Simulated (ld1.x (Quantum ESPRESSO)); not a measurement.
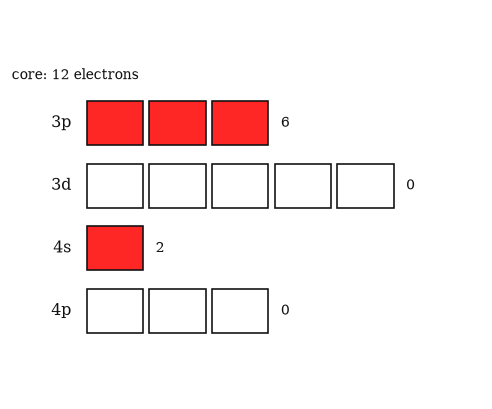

The valence shells of the reference configuration: a box for each of the 2l + 1 orbitals, shaded by the share of the shell that is filled, with the electron count at the right.

Ca: pseudopotential generation (part 1 of 2)

- system: calcium (Ca, Z = 20), core [Ne] 3s2, reference valence 3p6 3d0 4s2 4p0, valence charge 8.
- method: TM potential, BLYP, scalar-relativistic, made with ld1.x (Quantum ESPRESSO) 7.5

Key numbers:

- outcome: generated, with a ghost state
- cutoffs needed: 30 Ry and 50 Ry (the cutoffs, on a coarse ladder, from which the occupation-weighted sum of valence levels, in a spherical-Bessel basis at the reference potential, stays within 10 and 1 mRy of its value at 400 Ry); ghost states and empty shells don't enter this sum
- ghost test: ghost state below the valence levels: s at -107.5 eV (spherical-Bessel basis up to 400 Ry, 20 bohr box)
- configuration tests: 1 of 7 tests not solved
- largest excitation error among the tests solved: -64 meV (all-electron minus pseudo) for 3p6 3d0 4s0 4p2
- range over which the phases arctan(r u′/u) at the test radius agree within 0.05 rad (a looser test near the poles than one of phase shifts): s: between about -3.4 and 0.9 Ry; p: up to about 0.1 Ry; d: up to about 0.8 Ry
- hardware: 1 CPU thread, shared host
- wall time: 3.8 s

Remarks:

The potential has a bound ghost state, so it can't be used as it stands. The scattering phases part by more than π/2 and stay apart in s from about 1.5 Ry: a level there is either far displaced or one that only the pseudo-atom has. Warnings of the program, in the generation or the tests: convergence not achieved.

Input:
```
 &input
   title='Ca', zed=20., rel=1, dft='BLYP', iswitch=3,
   config='[Ar] 3d0 4s2 4p0',
   nld=3, rlderiv=3.70, eminld=-4.0, emaxld=5.0, deld=0.02
 /
 &inputp
   pseudotype=2, tm=.true., lloc=2,
   nlcc=.false.,
   file_pseudopw='Ca.UPF', file_wfcaegen='ae.wfc', file_wfcncgen='nc.wfc', file_beta='beta', file_chi='chi'
 /
3
4S  1  0   2.00   0.00  3.40  3.40  0.0
3P  2  1   6.00   0.00  1.95  1.95  0.0
3D  3  2   0.00   0.00  1.90  1.90  0.0
 &test
   configts(1)='3p6 3d0 4s2 4p0'
 /
```

Input of the test run:
```
 &input
   title='Ca', zed=20., rel=1, dft='BLYP', iswitch=2,
   config='[Ar] 3d0 4s2 4p0'
 /
 &test
   file_pseudo='Ca.UPF', nconf=8,
   configts(1)='3p6 3d0 4s2 4p0',
   configts(2)='3p6 3d0 4s1 4p0',
   configts(3)='3p6 3d0 4s0 4p0',
   configts(4)='3p6 3d0 4s1.5 4p0',
   configts(5)='3p5 3d0 4s2 4p0',
   configts(6)='3p6 3d0 4s1 4p1',
   configts(7)='3p6 3d0 4s0 4p2',
   configts(8)='3p6 3d1 4s1 4p0'
 /
```

Run as:
```bash
ld1.x < Ca.in > Ca.out
```

The program's output:
```
     Program LD1 v.7.5
     --------------------------- All-electron run ----------------------------

     Ca
     scalar relativistic calculation

     atomic number is 20.00
     dft =BLYP   lsd =0 sic =0 latt =0  beta=0.20 tr2=1.0E-14
     Exchange-correlation= BLYP
                           (   1   3   1   3   0   0   0)
     mesh =1169 r(mesh) =  99.90979 a.u. xmin = -7.00 dx = 0.01250
     1 Ry =  13.60569312 eV, c = 137.03599908

     n l     nl                  e(Ry)          e(Ha)          e(eV)
     1 0     1S 1( 2.00)      -290.4023      -145.2011     -3951.1244
     2 0     2S 1( 2.00)       -30.4447       -15.2224      -414.2216
     2 1     2P 1( 6.00)       -24.6070       -12.3035      -334.7952
     3 0     3S 1( 2.00)        -3.4378        -1.7189       -46.7734
     3 1     3P 1( 6.00)        -2.0399        -1.0200       -27.7545
     3 2     3D 1( 0.00)        -0.1336        -0.0668        -1.8171
     4 0     4S 1( 2.00)        -0.2657        -0.1328        -3.6145
     4 1     4P 1( 0.00)        -0.0906        -0.0453        -1.2331

     final scf error:  9.3E-15 reached in  31 iterations

     Etot =   -1361.130435 Ry,    -680.565218 Ha,  -18519.123000 eV

     Ekin =    1370.467836 Ry,     685.233918 Ha,   18646.164809 eV
     Encl =   -3232.288344 Ry,   -1616.144172 Ha,  -43977.523289 eV
     Eh   =     573.139650 Ry,     286.569825 Ha,    7797.962191 eV
     Exc  =     -72.449577 Ry,     -36.224788 Ha,    -985.726711 eV

     normalization and overlap integrals

     s(1S/1S) =  1.000000  <r> =   0.0768  <r2> =    0.0079  r(max) =   0.0500
     s(2S/2S) =  1.000000  <r> =   0.3645  <r2> =    0.1574  r(max) =   0.2987
     s(2P/2P) =  1.000000  <r> =   0.3278  <r2> =    0.1330  r(max) =   0.2477
     s(3S/3S) =  1.000000  <r> =   1.1564  <r2> =    1.5452  r(max) =   0.9918
     s(3P/3P) =  1.000000  <r> =   1.2731  <r2> =    1.9162  r(max) =   1.0427
     s(3D/3D) =  1.000000  <r> =   2.3679  <r2> =    7.9261  r(max) =   1.2735
     s(4S/4S) =  1.000000  <r> =   3.9967  <r2> =   18.4213  r(max) =   3.3343
     s(4P/4P) =  1.000000  <r> =   5.5714  <r2> =   36.5346  r(max) =   4.4449

     ------------------------ End of All-electron run ------------------------

     --------------------- Generating NC pseudopotential ---------------------

      Generating local pot.: lloc=2, matching radius rcloc =   1.9000

      Wfc   4S  rcut= 3.419  Using Troullier-Martins method

      Wfc   3P  rcut= 1.972  Using Troullier-Martins method

     ------------------- End of pseudopotential generation -------------------

     --------------------------- All-electron run ----------------------------

     Ca
     scalar relativistic calculation

     atomic number is 20.00
     dft =BLYP   lsd =0 sic =0 latt =0  beta=0.20 tr2=1.0E-14
     Exchange-correlation= BLYP
                           (   1   3   1   3   0   0   0)
     mesh =1169 r(mesh) =  99.90979 a.u. xmin = -7.00 dx = 0.01250
     1 Ry =  13.60569312 eV, c = 137.03599908

     n l     nl                  e(Ry)          e(Ha)          e(eV)
     1 0     1S 1( 2.00)      -290.4023      -145.2011     -3951.1244
     2 0     2S 1( 2.00)       -30.4447       -15.2224      -414.2216
     2 1     2P 1( 6.00)       -24.6070       -12.3035      -334.7952
     3 0     3S 1( 2.00)        -3.4378        -1.7189       -46.7734
     3 1     3P 1( 6.00)        -2.0399        -1.0200       -27.7545
     3 2     3D 1( 0.00)        -0.1336        -0.0668        -1.8171
     4 0     4S 1( 2.00)        -0.2657        -0.1328        -3.6145
     4 1     4P 1( 0.00)        -0.0906        -0.0453        -1.2331

     final scf error:  9.3E-15 reached in  31 iterations

     Etot =   -1361.130435 Ry,    -680.565218 Ha,  -18519.123000 eV

     Ekin =    1370.467836 Ry,     685.233918 Ha,   18646.164809 eV
     Encl =   -3232.288344 Ry,   -1616.144172 Ha,  -43977.523289 eV
     Eh   =     573.139650 Ry,     286.569825 Ha,    7797.962191 eV
     Exc  =     -72.449577 Ry,     -36.224788 Ha,    -985.726711 eV

     normalization and overlap integrals

     s(1S/1S) =  1.000000  <r> =   0.0768  <r2> =    0.0079  r(max) =   0.0500
     s(2S/2S) =  1.000000  <r> =   0.3645  <r2> =    0.1574  r(max) =   0.2987
     s(2P/2P) =  1.000000  <r> =   0.3278  <r2> =    0.1330  r(max) =   0.2477
     s(3S/3S) =  1.000000  <r> =   1.1564  <r2> =    1.5452  r(max) =   0.9918
     s(3P/3P) =  1.000000  <r> =   1.2731  <r2> =    1.9162  r(max) =   1.0427
     s(3D/3D) =  1.000000  <r> =   2.3679  <r2> =    7.9261  r(max) =   1.2735
     s(4S/4S) =  1.000000  <r> =   3.9967  <r2> =   18.4213  r(max) =   3.3343
     s(4P/4P) =  1.000000  <r> =   5.5714  <r2> =   36.5346  r(max) =   4.4449

     ------------------------ End of All-electron run ------------------------

     Computing logarithmic derivative in   3.70817
     Message from routine run_pseudo:
     Warning: convergence not achieved
     Computing logarithmic derivative in   3.70817
     Computing the partial wave expansion
     R is outside the sphere for l=    0 j= 0.00
     R is outside the sphere for l=    1 j= 0.00
       no projector for channel:   2

     ---------------------- Testing the pseudopotential ----------------------

     Ca
     scalar relativistic calculation

     atomic number is 20.00   valence charge is  8.00
     dft =BLYP   lsd =0 sic =0 latt =0  beta=0.20 tr2=1.0E-14
     mesh =1169 r(mesh) =  99.90979 xmin = -7.00 dx = 0.01250

     n l     nl             e AE (Ry)        e PS (Ry)    De AE-PS (Ry)
     2 1     3P   1( 6.00)       -2.03991       -2.03992        0.00000
     3 2     3D   1( 0.00)       -0.13355       -0.13355       -0.00000
     1 0     4S   1( 2.00)       -0.26566       -0.26566        0.00000
     3 1     4P   1( 0.00)       -0.09063       -0.08894       -0.00169

     eps = 2.1E-10  iter =201

     Etot =   -1361.130435 Ry,    -680.565218 Ha,  -18519.123000 eV
     Etotps =   -43.992809 Ry,     -21.996404 Ha,    -598.552658 eV

     Ekin =      21.511054 Ry,      10.755527 Ha,     292.672805 eV
     Encl =    -103.256718 Ry,     -51.628359 Ha,   -1404.879213 eV
     Ehrt =      33.194421 Ry,      16.597211 Ha,     451.633107 eV
     Ecxc =      -6.781741 Ry,      -3.390870 Ha,     -92.270283 eV
     Epseu=      11.340174 Ry,       5.670087 Ha,     154.290924 eV

     ---------------------- End of pseudopotential test ----------------------
```

Output of the test run (extracts):
```
     ---------------------- Testing the pseudopotential ----------------------

     Ca
     scalar relativistic calculation

     atomic number is 20.00   valence charge is  8.00
     dft =BLYP   lsd =0 sic =0 latt =0  beta=0.20 tr2=1.0E-14
     mesh =1169 r(mesh) =  99.90979 xmin = -7.00 dx = 0.01250

     n l     nl             e AE (Ry)        e PS (Ry)    De AE-PS (Ry)
     2 1     3P   1( 6.00)       -2.03991       -2.03992        0.00000
     3 2     3D   1( 0.00)       -0.13355       -0.13355       -0.00000
     1 0     4S   1( 2.00)       -0.26566       -0.26566        0.00000
     3 1     4P   1( 0.00)       -0.09063       -0.08894       -0.00169

     eps = 9.9E-11  iter =201

     Etot =   -1361.130435 Ry,    -680.565218 Ha,  -18519.123000 eV
     Etotps =   -43.992809 Ry,     -21.996404 Ha,    -598.552658 eV

     Ekin =      21.511054 Ry,      10.755527 Ha,     292.672805 eV
     Encl =    -103.256718 Ry,     -51.628359 Ha,   -1404.879213 eV
     Ehrt =      33.194421 Ry,      16.597211 Ha,     451.633107 eV
     Ecxc =      -6.781741 Ry,      -3.390870 Ha,     -92.270283 eV
     Epseu=      11.340174 Ry,       5.670087 Ha,     154.290924 eV

     ---------------------- End of pseudopotential test ----------------------

     ---------------------- Testing the pseudopotential ----------------------

     Ca
     scalar relativistic calculation

     atomic number is 20.00   valence charge is  8.00
     dft =BLYP   lsd =0 sic =0 latt =0  beta=0.20 tr2=1.0E-14
     mesh =1169 r(mesh) =  99.90979 xmin = -7.00 dx = 0.01250

     n l     nl             e AE (Ry)        e PS (Ry)    De AE-PS (Ry)
     2 1     3P   1( 6.00)       -2.54835       -2.54117       -0.00718  !
     3 2     3D   1( 0.00)       -0.60779       -0.60312       -0.00467
     1 0     4S   1( 1.00)       -0.66040       -0.65894       -0.00146
     3 1     4P   1( 0.00)       -0.43353       -0.42890       -0.00463

     eps = 1.9E-12  iter =201

     Etot =   -1360.672545 Ry,    -680.336273 Ha,  -18512.893092 eV
     Etotps =   -43.535527 Ry,     -21.767763 Ha,    -592.331016 eV
     dEtot_ae =       0.457890 Ry
     dEtot_ps =       0.457282 Ry,   Delta E=       0.000608 Ry

     Ekin =      21.476259 Ry,      10.738129 Ha,     292.199386 eV
     Encl =     -99.268405 Ry,     -49.634202 Ha,   -1350.615455 eV
     Ehrt =      29.520408 Ry,      14.760204 Ha,     401.645614 eV
     Ecxc =      -6.495465 Ry,      -3.247732 Ha,     -88.375297 eV
     Epseu=      11.231676 Ry,       5.615838 Ha,     152.814735 eV

     ---------------------- End of pseudopotential test ----------------------

     ---------------------- Testing the pseudopotential ----------------------

     Ca
     scalar relativistic calculation

     atomic number is 20.00   valence charge is  8.00
     dft =BLYP   lsd =0 sic =0 latt =0  beta=0.20 tr2=1.0E-14
     mesh =1169 r(mesh) =  99.90979 xmin = -7.00 dx = 0.01250

     n l     nl             e AE (Ry)        e PS (Ry)    De AE-PS (Ry)
     2 1     3P   1( 6.00)       -3.15372       -3.13789       -0.01583  !
     3 2     3D   1( 0.00)       -1.17296       -1.16145       -0.01150  !
     1 0     4S   1( 0.00)       -1.09950       -1.09607       -0.00344
     3 1     4P   1( 0.00)       -0.81498       -0.80412       -0.01086  !

     eps = 8.7E-15  iter = 27

     Etot =   -1359.793535 Ry,    -679.896768 Ha,  -18500.933553 eV
     Etotps =   -42.658979 Ry,     -21.329490 Ha,    -580.404982 eV
     dEtot_ae =       1.336900 Ry
     dEtot_ps =       1.333830 Ry,   Delta E=       0.003070 Ry

     Ekin =      21.455189 Ry,      10.727594 Ha,     291.912716 eV
     Encl =     -94.534969 Ry,     -47.267485 Ha,   -1286.213780 eV
     Ehrt =      25.644207 Ry,      12.822104 Ha,     348.907211 eV
     Ecxc =      -6.188503 Ry,      -3.094252 Ha,     -84.198879 eV
     Epseu=      10.965097 Ry,       5.482549 Ha,     149.187750 eV

     ---------------------- End of pseudopotential test ----------------------

     ---------------------- Testing the pseudopotential ----------------------

     Ca
     scalar relativistic calculation

     atomic number is 20.00   valence charge is  8.00
     dft =BLYP   lsd =0 sic =0 latt =0  beta=0.20 tr2=1.0E-14
     mesh =1169 r(mesh) =  99.90979 xmin = -7.00 dx = 0.01250

     n l     nl             e AE (Ry)        e PS (Ry)    De AE-PS (Ry)
     2 1     3P   1( 6.00)       -2.28054       -2.27748       -0.00307
     3 2     3D   1( 0.00)       -0.35782       -0.35596       -0.00186
     1 0     4S   1( 1.50)       -0.45534       -0.45477       -0.00057
     3 1     4P   1( 0.00)       -0.25346       -0.25056       -0.00290

     eps = 1.3E-11  iter =201

     Etot =   -1360.950905 Ry,    -680.475453 Ha,  -18516.680373 eV
     Etotps =   -43.813402 Ry,     -21.906701 Ha,    -596.111707 eV
     dEtot_ae =       0.179530 Ry
     dEtot_ps =       0.179407 Ry,   Delta E=       0.000123 Ry

     Ekin =      21.495134 Ry,      10.747567 Ha,     292.456195 eV
     Encl =    -101.364928 Ry,     -50.682464 Ha,   -1379.140103 eV
     Ehrt =      31.398797 Ry,      15.699399 Ha,     427.202403 eV
     Ecxc =      -6.643306 Ry,      -3.321653 Ha,     -90.386777 eV
     Epseu=      11.300900 Ry,       5.650450 Ha,     153.756575 eV

     ---------------------- End of pseudopotential test ----------------------

     ---------------------- Testing the pseudopotential ----------------------

     Ca
     scalar relativistic calculation

     atomic number is 20.00   valence charge is  8.00
     dft =BLYP   lsd =0 sic =0 latt =0  beta=0.20 tr2=1.0E-14
     mesh =1169 r(mesh) =  99.90979 xmin = -7.00 dx = 0.01250

     n l     nl             e AE (Ry)        e PS (Ry)    De AE-PS (Ry)
     2 1     3P   1( 5.00)       -3.04836       -0.00000       -3.04836  !
     3 2     3D   1( 0.00)       -0.99172       -0.99172        0.00000
     1 0     4S   1( 2.00)       -0.78975       -0.00000       -0.78975  !
     3 1     4P   1( 0.00)       -0.52327       -0.52327        0.00000

     eps = 9.6E-15  iter = 54

     Etot =   -1358.599312 Ry,    -679.299656 Ha,  -18484.685320 eV
     Etotps =    -0.000000 Ry,      -0.000000 Ha,      -0.000004 eV
     dEtot_ae =       2.531123 Ry
     dEtot_ps =      43.992809 Ry,   Delta E=     -41.461686 Ry

     Ekin =      -0.000000 Ry,      -0.000000 Ha,      -0.000004 eV
     Encl =       0.000000 Ry,       0.000000 Ha,       0.000000 eV
     Ehrt =       0.000000 Ry,       0.000000 Ha,       0.000000 eV
     Ecxc =       0.000000 Ry,       0.000000 Ha,       0.000000 eV

     ---------------------- End of pseudopotential test ----------------------
```

(Continued in part 2.)
